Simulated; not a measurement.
# Where in k electrons pass: Pt(111) / three layers of Tc(0001) / Pt(111)

Electrons pass Pt(111) / three layers of Tc(0001) / Pt(111) along the stacking direction (PBEsol). Each point is one wave vector in the plane, which is kept on the way through; one spin is counted, at 0.01 eV from the Fermi level. The mesh has 30 × 30 points. All parts share one lattice in the plane, so those that would have another are stretched or squeezed there. The atoms stand where they were built, without relaxation. Spin–orbit coupling is left out.

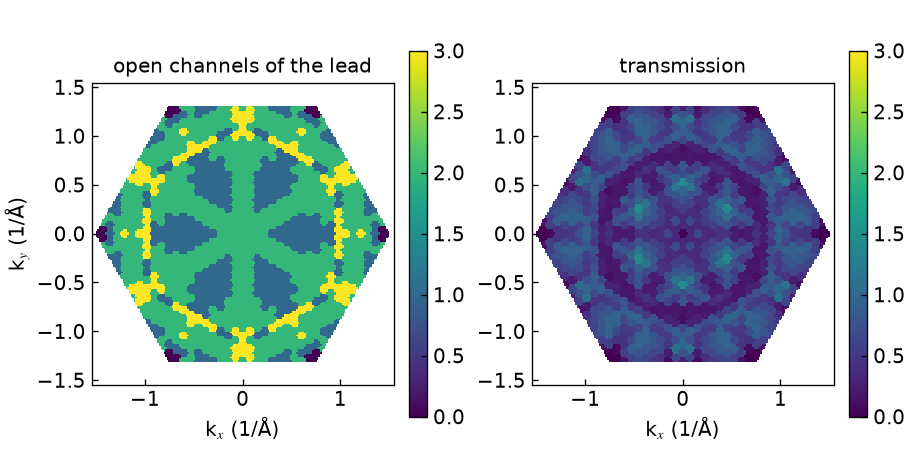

Averaged over the zone the lead offers 1.80 channels a cell and 0.57 passes, 32 %.

Unless a measurement is named, the values are calculated.

The run (SCF and transmission, PBEsol, Tc3Pt8, 11 atoms, k-mesh 15×15×1, cutoff 500 eV) took 2.4 min on 4 threads of AMD EPYC 7B13 (Zen 3), shared host.
